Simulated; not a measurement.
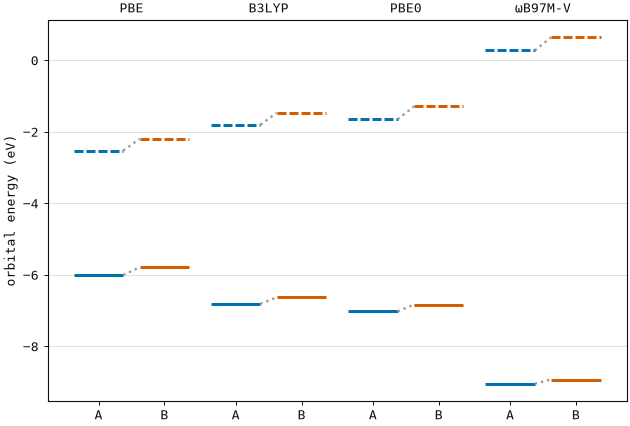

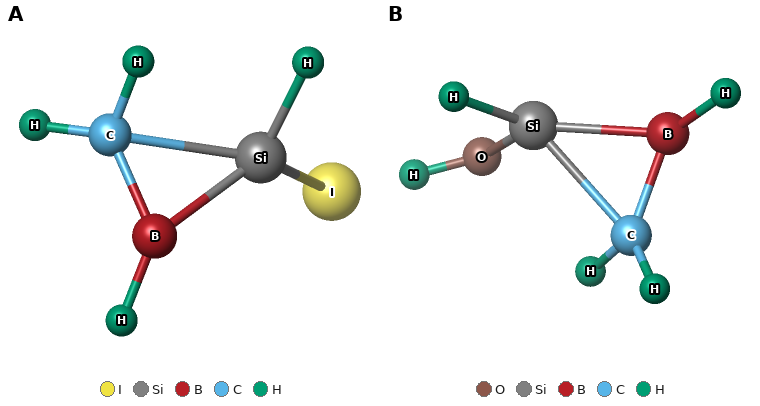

One change: A, CH₄BISi (SMILES I[Si@@H]1BC1), becomes B, CH₅BOSi (SMILES O[Si@@H]1BC1). I on Si is replaced by OH. HOMO (solid) and LUMO (dashed) computed in def2-TZVPP at PBE0-D4/def2-TZVP geometries, both minima by their frequencies, gas phase. Empty levels above zero depend strongly on the basis.

Question: What does the change do to HOMO and LUMO?

Answer: PBE: the HOMO rises by 0.22 eV, the LUMO rises by 0.33 eV, and the separation goes from 3.48 to 3.59 eV. B3LYP: the HOMO rises by 0.18 eV, the LUMO rises by 0.33 eV, and the separation goes from 5.01 to 5.16 eV. PBE0: the HOMO rises by 0.19 eV, the LUMO rises by 0.36 eV, and the separation goes from 5.37 to 5.54 eV. ωB97M-V: the HOMO rises by 0.12 eV, the LUMO rises by 0.37 eV, and the separation goes from 9.32 to 9.57 eV.

Question: Do the functionals agree on the effect?

Answer: They agree on the direction for both levels; the HOMO shift lies between 0.12 and 0.22 eV and the LUMO shift between 0.33 and 0.37 eV, while the separations themselves differ by up to 6.0 eV between functionals.

Caveats: core potentials past krypton; spin-orbit coupling is left out, and with I it can shift these values.
